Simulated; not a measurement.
# Transmission: Pd chain with one B atom in line

The transmission of a Pd chain with one B atom in line, at zero bias (LDA). The grey steps count the channels that the perfect lead has open at each energy, the most that could pass. The atoms stand where they were built, without relaxation. Both spins are treated alike.

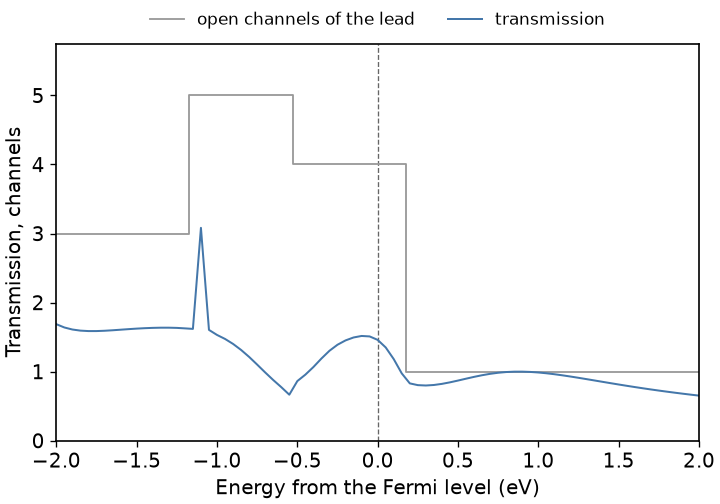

At the Fermi level the lead offers four channels for each spin, of which 1.46 get through. That makes a conductance of 1.46 G₀ (G₀ = 2e²/h). From 0.7 to 1.1 eV over 95 % of what the lead offers passes. The leads are straight, evenly spaced chains, which a free chain of such atoms needn't be.

Unless a measurement is named, the values are calculated.

Measured cost: 12 min on 2 threads of AMD EPYC 9R45 (Zen 5), shared host (SCF and transmission, LDA, BPd14, 15 atoms, k-mesh 1×1×2, cutoff 420 eV).
